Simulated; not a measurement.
Ligand exchange: CHF3 + GeH2(CH3)(SH) → CHF3S + GeH3(CH3)

Species: CHF3 (trifluoromethane) `FC(F)F`, singlet; GeH2(CH3)(SH), singlet; CHF3S (trifluoromethanethiol) `FC(F)(F)S`, singlet; GeH3(CH3) (methyl germane), singlet. The partners trade H for SH: C–H and Ge–SH bonds give way to C–SH and Ge–H.

Shapes, held fixed at every level: PBE0-D4/def2-TZVP. Flexible molecules stand in one conformer, not always the lowest. Programs: an electronic-structure code. The zero-point and thermal change to 298 K, harmonic and unscaled (PBE0-D4/def2-TZVP), is -11.1 kJ/mol.

| level | kind | ΔH(298 K) (kJ/mol) | less CCSD(T)/def2-TZVPP |
| --- | --- | --- | --- |
| HF/def2-SVP | Hartree–Fock | +114.5 | +10.4 |
| PBE-D4/def2-TZVPP | GGA | +93.7 | -10.4 |
| r2SCAN-D4/def2-TZVPP | meta-GGA | +95.2 | -8.9 |
| B3LYP-D4/def2-TZVPP | global hybrid | +99.8 | -4.3 |
| B2PLYP/def2-TZVPP | double hybrid | +102.7 | -1.4 |
| MP2/def2-SVP | perturbation theory | +97.7 | -6.4 |
| CCSD/def2-TZVPP | coupled cluster or CI | +106.3 | +2.2 |
| CCSD(T)/def2-TZVPP | coupled cluster or CI | +104.1 | 0.0 |

The highest level, CCSD(T)/def2-TZVPP, gives ΔH(298 K) = +104.1 kJ/mol; the levels span +93.7 to +114.5. The column of differences is taken from that level and isn't an error. No measured value is set beside it here. Relativity is left out for Ge. Outer-core shells of Ge are correlated, in sets that cover them unevenly.

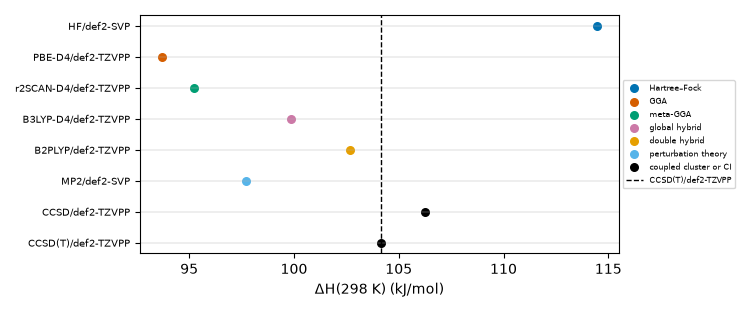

The values of the table, level by level.

Run times: 28 timed runs behind this (inputs of 5 to 9 atoms) needed 0.5 to 91 s of wall time each (median 3.8 s), on 2 to 4 threads of AMD EPYC 7R13 or Arm Neoverse V2 (where recorded), plus one NVIDIA H100 GPU for one of the runs. Some hosts and some GPUs were shared with other jobs. The program was a development build.
